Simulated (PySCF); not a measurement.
# BGeH3O2 (SMILES [OH][GeH]1[BH][O]1): levels of theory compared

Aim: a comparison of 3 runs (MP2/x2c-SVPall, MP2/x2c-TZVPall, MP2/x2c-TZVPPall) of BGeH3O2. The job is set up through a Python script.

Program for the calculation: PySCF 2.14.0.

## 1. The molecule

The species is BGeH3O2 (7 atoms), meant as a singlet with charge 0. SMILES: `[OH][GeH]1[BH][O]1`. The shape is that of a PBE0-D4/def2-TZVP optimisation. This is one conformer, not always the lowest.

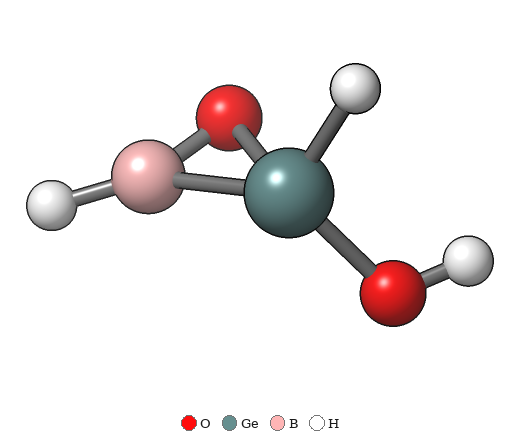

Viewed from a chosen angle; oxygen red, germanium teal, boron pink, hydrogen white.

## 2. The energy at MP2/x2c-SVPall (sfX2C) (run 1)

File mol.xyz:

```xyz
7

O     -1.032900     0.637400    -1.356400
Ge     0.139800     0.694900    -0.026600
B      1.175000    -1.036700     0.324400
O      0.025200    -1.156100     0.875300
H     -1.920500     0.890000    -1.089800
H     -0.518100     1.520500     1.103400
H      2.192600    -1.618000     0.124000
```

File calc.py:

```python
from pyscf import gto, mp

system = gto.Mole()
system.atom = 'mol.xyz'
system.verbose = 3
system.basis = 'x2c-svpall'
system.max_memory = 1860
system.build()

myscf = system.RHF()
myscf = myscf.x2c()
myscf.conv_tol = 1e-10
myscf.kernel()
if not myscf.converged:
    myscf = myscf.newton().run(myscf.mo_coeff, myscf.mo_occ)

pt = mp.MP2(myscf, frozen=12).run()
e_tot = pt.e_tot
print('E(%s) = %.9f' % ('MP2', e_tot))
```

Run with:

```console
$ OMP_NUM_THREADS=1 python calc.py
```

Standard output:

```text
converged SCF energy = -2272.8795331925
E(RMP2) = -2273.57131019099  E_corr = -0.691776998494541
E(SCS-RMP2) = -2273.54298217538  E_corr = -0.663448982878988
E(MP2) = -2273.571310191
```

It took 2.7 s on 1 thread of Arm Neoverse V1, shared host; peak memory 0.22 GiB.

## 3. The energy at MP2/x2c-TZVPall (sfX2C) (run 2)

mol.xyz is that of step 2.

File run.py:

```python
from pyscf import gto, scf, mp

mol = gto.Mole()
mol.atom = 'mol.xyz'
mol.basis = 'x2c-tzvpall'
mol.charge = 0
mol.max_memory = 1860
mol.verbose = 3
mol.spin = 0
mol.build()

mf = scf.RHF(mol)
mf = mf.x2c()
mf.conv_tol = 1e-10
mf.kernel()
if not mf.converged:
    mf = mf.newton().run(mf.mo_coeff, mf.mo_occ)

pt = mp.MP2(mf, frozen=12).run()
energy = pt.e_tot
print('Final energy', energy)
```

Run with:

```console
$ OMP_NUM_THREADS=1 python run.py
```

Standard output:

```text
converged SCF energy = -2273.46608543418
E(RMP2) = -2274.29192970555  E_corr = -0.825844271372466
E(SCS-RMP2) = -2274.26476819793  E_corr = -0.798682763754881
Final energy -2274.291929705551
```

It took 16 s on 1 thread of Arm Neoverse V1, shared host; peak memory 0.96 GiB.

## 4. The energy at MP2/x2c-TZVPPall (sfX2C) (run 3)

File input.py:

```python
from pyscf import gto, mp

mol = gto.M(
    atom='''
O     -1.951898     1.204511    -2.563225
Ge     0.264184     1.313171    -0.050267
B      2.220428    -1.959079     0.613027
O      0.047621    -2.184712     1.654077
H     -3.629219     1.681856    -2.059424
H     -0.979067     2.873329     2.085124
H      4.143414    -3.057577     0.234326
''',
    basis='x2c-tzvppall',
    verbose=3,
    max_memory=1860,
    spin=0,
    unit='bohr',
)

mf = mol.RHF()
mf = mf.sfx2c1e()
mf.conv_tol = 1e-10
mf.kernel()
if not mf.converged:
    mf = mf.newton().run(mf.mo_coeff, mf.mo_occ)

pt = mp.MP2(mf, frozen=12).run()
etot = pt.e_tot
print('Final energy', etot)
```

Run with:

```console
$ OMP_NUM_THREADS=1 python input.py
```

Standard output:

```text
converged SCF energy = -2273.4681722883
E(RMP2) = -2274.30333048298  E_corr = -0.835158194685355
E(SCS-RMP2) = -2274.27707592341  E_corr = -0.808903635112672
Final energy -2274.303330482981
```

Run time: 26 s. Hardware: 1 thread of Arm Neoverse V1, shared host; peak memory 1.5 GiB.

## 5. The series

| run | level | energy (Eh) | dipole moment (D) of the reference | HOMO energy (eV) | LUMO energy (eV) | wall time |
| --- | --- | --- | --- | --- | --- | --- |
| 1 | MP2/x2c-SVPall (sfX2C) | -2273.571310 | 2.03 | -9.62 | 2.06 | 2.7 s |
| 2 | MP2/x2c-TZVPall (sfX2C) | -2274.291930 | 1.96 | -9.63 | 1.86 | 16 s |
| 3 | MP2/x2c-TZVPPall (sfX2C) | -2274.303330 | 1.95 | -9.63 | 1.86 | 26 s |

## 6. Outcome

| quantity | value |
| --- | --- |
| run 3: total energy | -2274.30333 Eh |
| run 3: dipole moment (Hartree–Fock density) | 1.95 D |
| run 3: HOMO energy (Hartree–Fock orbitals) | -9.63 eV |
| run 3: LUMO energy (Hartree–Fock orbitals) | 1.86 eV |
| run 3: HOMO–LUMO gap (Hartree–Fock orbitals) | 11.49 eV |
| run 3: correlation energy (12 core orbitals frozen) | -835.2 mEh |

What this shows: Over the runs the total energy spans 19.919 eV. All runs together took 44 s, the longest 26 s.
